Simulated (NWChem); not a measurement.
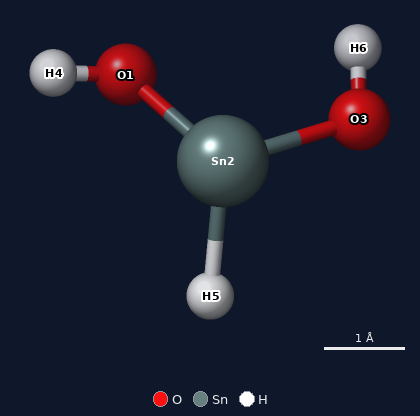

Fig. 1: The input geometry (ball-and-stick view, seen at a tilt; atoms are numbered from 1 in the order of the input). Sticks mark near contacts. Bond lengths as drawn: H–O 0.96 Å, H–Sn 1.75 Å and O–Sn 1.96 to 1.98 Å.

Single-point calculation, with input and output: SnH3O2 (charge −1)

- system: SnH3O2, charge −1
- method: HF/STO-3G, RHF (NWChem 7.3.0)

The geometry is that of the parent species in another charge or spin state. The geometry comes from this level: PBE0-D4/def2-TZVP.

## Input
```
echo
start h3o2sn
memory total 2200 mb
charge -1
geometry noautosym nocenter noautoz
   load h3o2sn.xyz
end
basis spherical bse
   * library STO-3G
end
scf
   singlet
   rhf
   thresh 1e-08
   maxiter 80
   print low
end
task scf energy
```

## File h3o2sn.xyz
```
6

O     -1.248300    -0.684700    -0.233400
Sn     0.417000     0.302500    -0.639600
O      1.413900    -0.038300     1.016700
H     -1.852000    -0.783400    -0.973600
H      0.128600     2.026100    -0.624300
H      1.182700    -0.886000     1.408100
```

Hardware: 1 thread of Intel Xeon (Granite Rapids), 16 GiB of memory available, shared host.

Run as:
```bash
nwchem h3o2sn.nw > h3o2sn.out
```

## What the program printed
```
============================== echo of input deck ==============================
echo
start h3o2sn
memory total 2200 mb
charge -1
geometry noautosym nocenter noautoz
   load h3o2sn.xyz
end
basis spherical bse
   * library STO-3G
end
scf
   singlet
   rhf
   thresh 1e-08
   maxiter 80
   print low
end
task scf energy
================================================================================

             Northwest Computational Chemistry Package (NWChem) 7.3.0
             --------------------------------------------------------

           Job information
           ---------------

    nwchem branch   = 7.3.0
    use scalapack   = T
    input           = h3o2sn.nw
    prefix          = h3o2sn.
    data base       = ./h3o2sn.db
    status          = startup
    nproc           =        1

           Memory information
           ------------------

    heap     =     72089600 doubles =      550.0 Mbytes
    stack    =     72089597 doubles =      550.0 Mbytes
    global   =    144179200 doubles =     1100.0 Mbytes (distinct from heap & stack)
    total    =    288358397 doubles =     2200.0 Mbytes
    verify   = yes
    hardfail = no

           Directory information
           ---------------------

  0 permanent = .
  0 scratch   = .

                                NWChem Input Module
                                -------------------

 Scaling coordinates for geometry "geometry" by  1.889725989
 (inverse scale =  0.529177249)

                             Geometry "geometry" -> ""
                             -------------------------

 Output coordinates in angstroms (scale by  1.889725989 to convert to a.u.)

  No.       Tag          Charge          X              Y              Z
 ---- ---------------- ---------- -------------- -------------- --------------
    1 O                    8.0000    -1.24830000    -0.68470000    -0.23340000
    2 Sn                  50.0000     0.41700000     0.30250000    -0.63960000
    3 O                    8.0000     1.41390000    -0.03830000     1.01670000
    4 H                    1.0000    -1.85200000    -0.78340000    -0.97360000
    5 H                    1.0000     0.12860000     2.02610000    -0.62430000
    6 H                    1.0000     1.18270000    -0.88600000     1.40810000

      Atomic Mass
      -----------

      O                 15.994910
      Sn               117.901800
      H                  1.007825

 Effective nuclear repulsion energy (a.u.)     276.8798892546

            Nuclear Dipole moment (a.u.)
            ----------------------------
        X                 Y               Z
 ---------------- ---------------- ----------------
    40.8825210095    18.3259957195   -48.9503281726

            XYZ format geometry
            -------------------
     6
 geometry
 O                    -1.24830000    -0.68470000    -0.23340000
 Sn                    0.41700000     0.30250000    -0.63960000
 O                     1.41390000    -0.03830000     1.01670000
 H                    -1.85200000    -0.78340000    -0.97360000
 H                     0.12860000     2.02610000    -0.62430000
 H                     1.18270000    -0.88600000     1.40810000

 ==============================================================================
                                internuclear distances
 ------------------------------------------------------------------------------
       center one      |      center two      | atomic units |  angstroms
 ------------------------------------------------------------------------------
    2 Sn               |   1 O                |     3.73802  |     1.97808
    3 O                |   2 Sn               |     3.70949  |     1.96298
    4 H                |   1 O                |     1.81462  |     0.96026
    5 H                |   2 Sn               |     3.30254  |     1.74763
    6 H                |   3 O                |     1.81772  |     0.96190
 ------------------------------------------------------------------------------
                         number of included internuclear distances:          5
 ==============================================================================

 ==============================================================================
                                 internuclear angles
 ------------------------------------------------------------------------------
        center 1       |       center 2       |       center 3       |  degrees
 ------------------------------------------------------------------------------
    2 Sn               |   1 O                |   4 H                |   114.98
    1 O                |   2 Sn               |   3 O                |    99.65
    1 O                |   2 Sn               |   5 H                |   110.58
    3 O                |   2 Sn               |   5 H                |   104.34
    2 Sn               |   3 O                |   6 H                |   111.98
 ------------------------------------------------------------------------------
                            number of included internuclear angles:          5
 ==============================================================================

 Summary of "ao basis" -> "" (spherical)
 ------------------------------------------------------------------------------
       Tag                 Description            Shells   Functions and Types
 ---------------- ------------------------------  ------  ---------------------
 *                           STO-3G                   on all atoms

                      Basis "ao basis" -> "ao basis" (spherical)
                      -----
  [basis functions not shown]

 Summary of "ao basis" -> "ao basis" (spherical)
 ------------------------------------------------------------------------------
       Tag                 Description            Shells   Functions and Types
 ---------------- ------------------------------  ------  ---------------------
 O                           STO-3G                  3        5   2s1p
 Sn                          STO-3G                 11       27   5s4p2d
 H                           STO-3G                  1        1   1s

                                 NWChem SCF Module
                                 -----------------

  ao basis        = "ao basis"
  functions       =    40
  atoms           =     6
  closed shells   =    35
  open shells     =     0
  charge          =  -1.00
  wavefunction    = RHF
  input vectors   = atomic
  output vectors  = ./h3o2sn.movecs
  use symmetry    = F
  symmetry adapt  = F

 Forming initial guess at       0.0s

 Starting SCF solution at       0.2s

       Final RHF  results
       ------------------

         Total SCF energy =  -6112.533837828373
      One-electron energy =  -9031.395592461218
      Two-electron energy =   2641.981865378288
 Nuclear repulsion energy =    276.879889254557

        Time for solution =      3.1s

 Task  times  cpu:        3.3s     wall:        3.3s
 Total times  cpu:        3.3s     wall:        3.3s
```

## Key numbers

```tsv
quantity	value
outcome	converged
total energy	−6112.533838 hartree
basis functions	40
wall time	3.9 s
peak memory	0.096 GiB
```
